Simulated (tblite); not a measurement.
Frequency calculation of C$_{4}$H$_{7}$BCl$_{3}$Ga

C$_{4}$H$_{7}$BCl$_{3}$Ga, computed with GFN2-xTB harmonic vibrations, gas phase (tblite 0.8.0).

It belongs to a series of runs on one base structure; here: H on C replaced by CH2Cl.

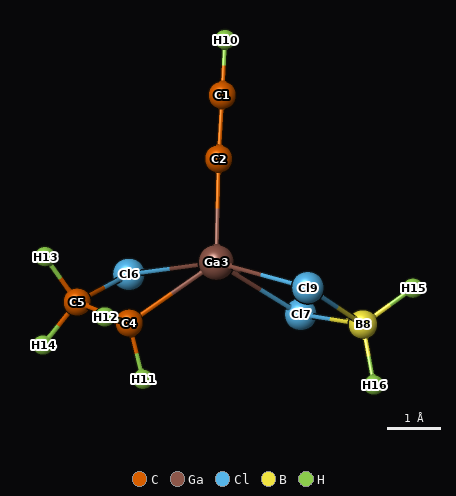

**Figure 1.** The input geometry (ball-and-stick view, seen on its broad side; atoms are numbered from 1 in the order of the input). Sticks mark near contacts.

Input
```
{"job": {"kind": "ir", "xc": "GFN2-xTB", "basis": "xTB"}, "charge": 0, "multiplicity": 1}
C      0.533227     3.076648     1.225743
C      0.309321     1.990213     0.751459
Ga    -0.118270     0.243796    -0.033002
C      1.222971    -1.058317    -0.894581
C      2.195982    -1.309399     0.249113
Cl     1.284402    -1.050426     1.765848
Cl    -1.993603    -0.680216     0.915380
B     -3.076346    -0.071643    -0.495902
Cl    -1.802856     0.753334    -1.589875
H      0.736309     4.024403     1.642443
H      0.705178    -1.991254    -1.152893
H      1.764670    -0.742799    -1.789771
H      3.013120    -0.588389     0.255500
H      2.597387    -2.322482     0.280169
H     -3.833924     0.732991    -0.084961
H     -3.545166    -0.997516    -1.056079
```

The first line tells a small driver script what to run in tblite; the rest is the geometry in Å.

Command:
```bash
OMP_NUM_THREADS=1 python <driver script> task.json out
```

Log
```
mode    cm-1     km/mol
  1      48.3      0.18
  2      51.5      0.41
  3      61.9      0.20
  4      64.4      0.49
  5      76.4      0.56
  6      94.0      0.12
  7     134.1      6.71
  8     159.0      5.12
  9     190.7     15.82
 10     210.8     42.53
 11     213.8     21.64
 12     228.6     56.90
 13     304.3      3.05
 14     332.6     31.50
 15     435.2     22.93
 16     476.6     18.97
 17     522.5     53.86
 18     568.7      2.43
 19     609.8     55.47
 20     674.1     26.80
 21     677.2     30.96
 22     684.9     19.02
 23     812.0     14.13
 24     874.1      8.03
 25     918.6      0.01
 26    1012.8      3.27
 27    1031.9    181.18
 28    1075.6      4.51
 29    1119.5     15.55
 30    1211.6     73.31
 31    1213.8      3.77
 32    1237.8      7.74
 33    1436.6      2.85
 34    1457.4      1.44
 35    2150.0     16.93
 36    2560.3     69.70
 37    2581.1     72.04
 38    2894.7     23.53
 39    2952.5     16.24
 40    2974.4     11.95
 41    2982.1      6.96
 42    3321.9      0.14
```

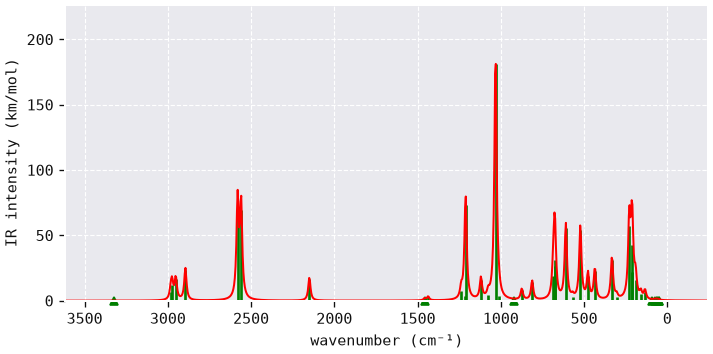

**Figure 2.** Harmonic infrared spectrum, unscaled: sticks (degenerate modes added up, dark ones marked on the axis) with a Lorentzian envelope of 16 cm⁻¹ full width, scaled to the tallest stick. 42 modes from 48 to 3322 cm⁻¹, none imaginary. The strongest line is at 1032 cm⁻¹ (181 km/mol).

Key numbers

```json
{"quantity": "outcome", "value": "converged"}
{"quantity": "total energy", "value": "−769.4791 eV"}
{"quantity": "zero-point energy", "value": "60.9540 kcal/mol"}
{"quantity": "hardware", "value": "1 CPU thread, shared host"}
{"quantity": "wall time", "value": "1.6 s"}
{"quantity": "peak memory", "value": "0.18 GiB"}
```

Hardware used: one thread of Arm Neoverse N1. The machine was shared with other jobs.
